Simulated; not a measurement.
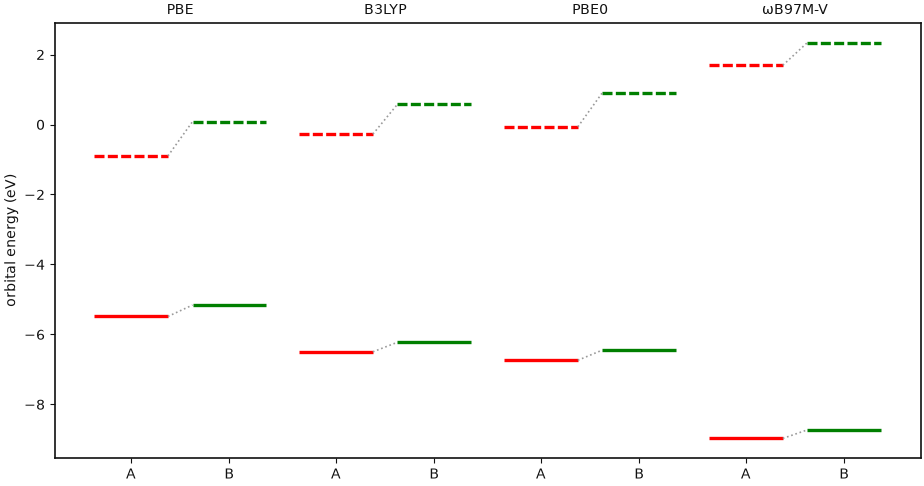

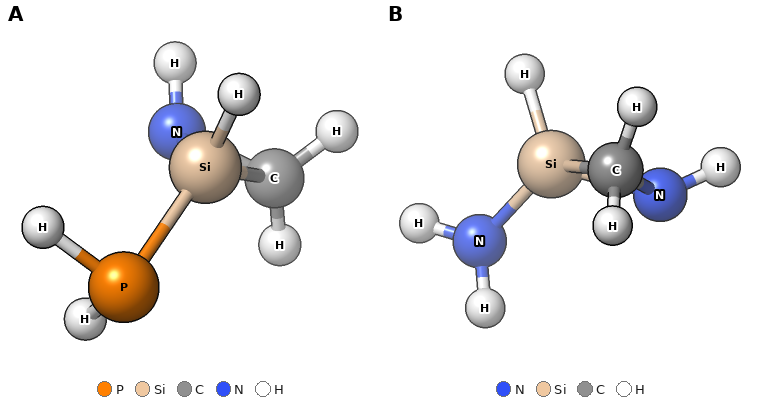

One change: A, CH₆NPSi (SMILES P[Si@H]1CN1), becomes B, CH₆N₂Si (SMILES N[Si@H]1CN1). PH₂ on Si is replaced by NH₂. HOMO (solid) and LUMO (dashed) computed in def2-TZVPP at PBE0-D4/def2-TZVP geometries, both minima by their frequencies, gas phase. Empty levels above zero depend strongly on the basis.

> What does the change do to HOMO and LUMO?

PBE: the HOMO rises by 0.33 eV, the LUMO rises by 0.98 eV, and the separation goes from 4.59 to 5.24 eV. B3LYP: the HOMO rises by 0.27 eV, the LUMO rises by 0.85 eV, and the separation goes from 6.22 to 6.80 eV. PBE0: the HOMO rises by 0.29 eV, the LUMO rises by 0.98 eV, and the separation goes from 6.67 to 7.36 eV. ωB97M-V: the HOMO rises by 0.25 eV, the LUMO rises by 0.65 eV, and the separation goes from 10.66 to 11.07 eV.

> Do the functionals agree on the effect?

They agree on the direction for both levels; the HOMO shift lies between 0.25 and 0.33 eV and the LUMO shift between 0.65 and 0.98 eV, while the separations themselves differ by up to 6.1 eV between functionals.
